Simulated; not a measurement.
# C$_{2}$H$_{9}$NOSi$_{2}$ (SMILES NC1(O)C[SiH]1[SiH3]): what the fields show

Input

```
crystal:
  periodic: [false, false, false]
  atoms:
    - { symbol: "N", position_ang: [0.8312, -1.5905, -1.6313] }
    - { symbol: C, position_ang: [0.3449, -0.8659, -0.4429] }
    - { symbol: O, position_ang: [-0.3902, -1.7353, 0.4176] }
    - { symbol: C, position_ang: [1.3632, 0.0753, 0.2167] }
    - { symbol: Si, position_ang: [-0.216, 0.8855, -0.5815] }
    - { symbol: Si, position_ang: [-1.6311, 1.7271, 0.9931] }
    - { symbol: H, position_ang: [1.796, -1.55827, -1.72364] }
    - { symbol: H, position_ang: [0.39368, -1.17939, -2.43548] }
    - { symbol: H, position_ang: [0.2663, -2.2678, 0.9852] }
    - { symbol: H, position_ang: [2.2173, 0.3246, -0.2517] }
    - { symbol: H, position_ang: [1.3039, 0.1156, 1.3208] }
    - { symbol: H, position_ang: [0.2909, 1.7683, -1.6553] }
    - { symbol: H, position_ang: [-2.9083, 2.2975, 0.3502] }
    - { symbol: H, position_ang: [-2.0848, 0.703, 2.0075] }
    - { symbol: H, position_ang: [-0.9918, 2.8034, 1.761] }
basis:
  gaussian: { orbitals: def2-SVP }
hamiltonian:
  xc: lda
relax:
  f_tol: 0.015
  max_steps: 40
output:
  orbitals: {}
```

Command:

```sh
dft run input.yaml --threads 2 --pin off --max-ram 3072MiB --backend cpu --events-out ev --progress --plain --runs-dir out
```

The fields are those of the relaxed geometry.

Theory: RKS LDA/def2-SVP.

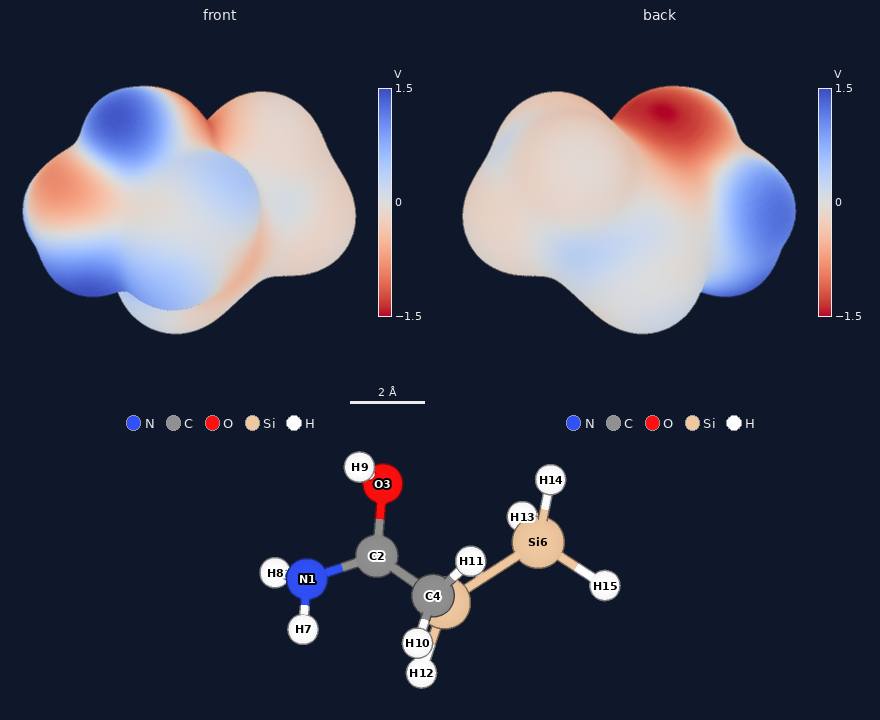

Figure 1. The molecular electrostatic potential painted on the density surface at 0.001 e/bohr³, seen from the front and from behind; red is negative and blue positive. The bare structure is drawn below in the same view.

Which sites attract a positive test charge, and which a negative one?

A positive charge is drawn to the negative regions and a negative charge to the positive ones. The most negative region (about −1.4 V) lies over O3, the most positive (about +1.4 V) over H7 and H9. O3 is a likely acceptor of a hydrogen bond.

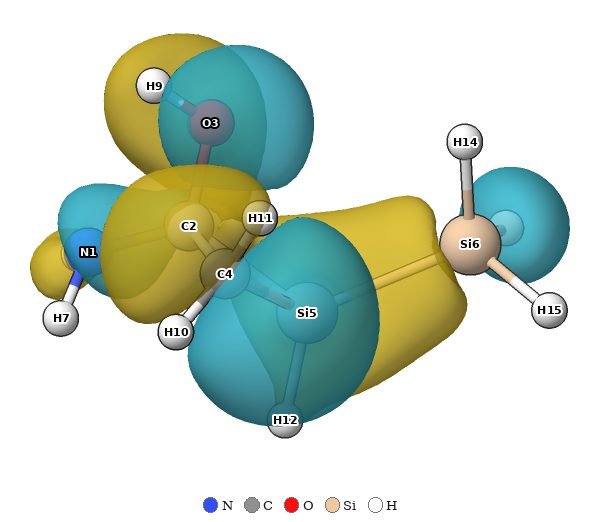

Figure 2. The HOMO−1 at ±0.06 Å⁻³ᐟ² (yellow and cyan are the two phases), seen across its widest extent.

Where does this orbital lie, and at what energy?

It lies mainly on O3 (about 35 %), C4 (about 25 %), Si5 (about 15 %) and C2 (about 10 %). Its energy is −6.13 eV.

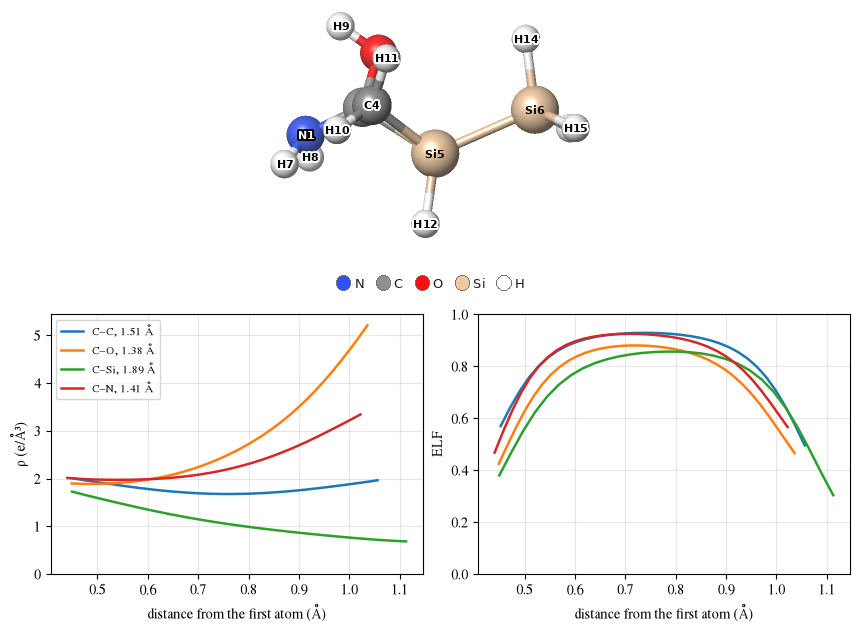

Figure 3. Total electron density and electron localisation function along straight lines between neighbouring atoms. The curves leave out the atomic cores. The structure is drawn too.

What kind of bonding do the profiles show?

C–C (1.51 Å): the density is about 1.7 e/Å³ at the midpoint; the ELF peaks at about 0.95 between the atoms (a covalent bond).
C–O (1.38 Å): the density is about 2.2 e/Å³ at the midpoint, with its minimum of 1.9 e/Å³ about 0.5 Å from C; the ELF peaks at about 0.90 between the atoms (a polar covalent bond).
C–Si (1.89 Å): the density is about 0.82 e/Å³ at the midpoint; the ELF peaks at about 0.85 between the atoms (localised, covalent bonding).
C–N (1.41 Å): ρ is about 2.1 e/Å³ halfway; the ELF peaks at about 0.95 between the atoms; localised, covalent bonding.

The LDA/def2-SVP relaxation behind this (15 atoms in its input) needed 57 s on 2 threads of Arm Neoverse N1. The host was shared with other jobs. The program was a development build.
